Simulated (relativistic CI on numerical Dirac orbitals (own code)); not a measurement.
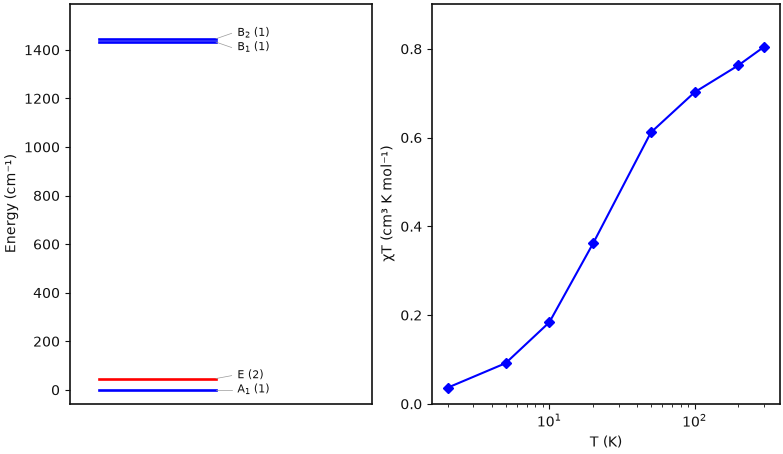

Mn⁵⁺ (3d²) in a field of D4h symmetry with 10Dq = 30,300, Ds = −330, Dt = −530 cm⁻¹. Labels give the double-group representation and, in brackets, the degeneracy; the lowest 4 of 35 levels are drawn. Computed by relativistic CI on Dirac orbitals, KLI exchange-only orbitals, Breit term, model QED, valence Slater integrals scaled by 0.75 (radial Dirac CI code). One open-shell configuration in a parametric field without covalency; powder susceptibility by Van Vleck's formula.

> Describe the ground state and the magnetism.

The free ion's lowest level is ³F₂. The ground level is A₁, a singlet, with total spin S = 1.00 (from expectation values). The next level lies at 47 cm⁻¹ (E). The field lowers the ground state by 24,700 cm⁻¹ against the free ion. χT is 0.0367 cm³ K mol⁻¹ at 2 K, 0.612 at 50 K and 0.804 at 300 K, an effective moment of 2.54 μB at room temperature.
